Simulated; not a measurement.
SnH2O2 (charge +1): single-point calculation

- system: SnH2O2, charge +1, multiplicity 2
- method: BLYP/def2-SVP, UKS, core potentials def2-SVP

The geometry is that of the parent species in another charge or spin state. The geometry comes from this level: PBE0-D4/def2-TZVP.

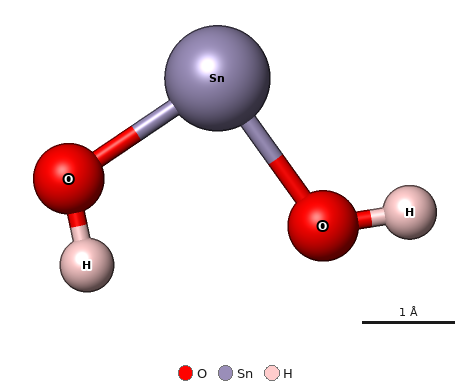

Fig. 1: The input geometry (ball-and-stick view, seen on its broad side). Sticks mark near contacts. Bond lengths as drawn: H–O 0.96 Å and O–Sn 1.97 to 1.99 Å.

## Input file
```yaml
basis:
  gaussian:
    orbitals: def2-SVP
crystal:
  periodic: [false, false, false]
  atoms:
    - symbol: O
      position_ang: [-0.984300, 0.177800, -0.613800]
    - symbol: Sn
      position_ang: [-0.153700, -0.943900, 0.800900]
    - symbol: O
      position_ang: [1.561800, 0.002900, 0.636100]
    - symbol: H
      position_ang: [-1.901200, -0.005600, -0.831400]
    - symbol: H
      position_ang: [1.527200, 0.695100, -0.033300]
magnetization:
  spin_polarized: true
  initial_magnetization: 1
accuracy: high
total_charge: 1
output: {orbitals: {seedname: orbitals}}
hamiltonian:
  xc: {name: BLYP}
```

Command:
```bash
dft run input.yaml --threads 1 --pin off --max-ram 3480MiB --events-out events.jsonl --progress --plain --runs-dir runs
```

## Log
```
Functional definition: BLYP
  name "BLYP"
  parameter beta = 0.0042
  parameter a = 0.04918
  parameter b = 0.132
  parameter c = 0.2533
  parameter d = 0.349
  exchange = b88_x(beta = beta)
  correlation = lyp_c(a = a, b = b, c = c, d = d)
1456 factors; integrals over basis functions are off by at most 3.2e-9 eV
mean field evaluation 1: about -9908.6727 eV, gradient 9.4e1 eV
mean field evaluation 2: about -9579.7345 eV, gradient 2.1e2 eV
mean field evaluation 4: about -9934.2761 eV, gradient 4.1e1 eV
mean field evaluation 8: about -9944.6158 eV, gradient 4.0e0 eV
mean field evaluation 16: about -9944.7164 eV, gradient 9.2e-3 eV
mean field evaluation 32: about -9942.7911 eV, gradient 1.5e1 eV
mean field -9944.71635730 eV, -365.4615853598 hartree, gradient 3.3e-8 eV, S^2 0.752959; 5 other end points of the search recorded, 0 dependent functions left out
reference -9944.71639985 eV, -365.4615869235 hartree; 20, 19 occupied and 44, 45 virtual orbitals, 1456 factors
Total energy: -9944.71639985 eV, -365.4615869235 hartree
```

## Key numbers

```csv
quantity,value
outcome,converged
total energy,−365.461587 hartree
basis functions,64
⟨S²⟩,0.753
SCF solution under orbital rotations,stable
HOMO (either spin),−13.05 eV
LUMO (either spin),−12.62 eV
hardware,"1 thread of Arm Neoverse V1, 24 GiB of memory available, shared host"
wall time,9 s
peak memory,0.2 GiB
```
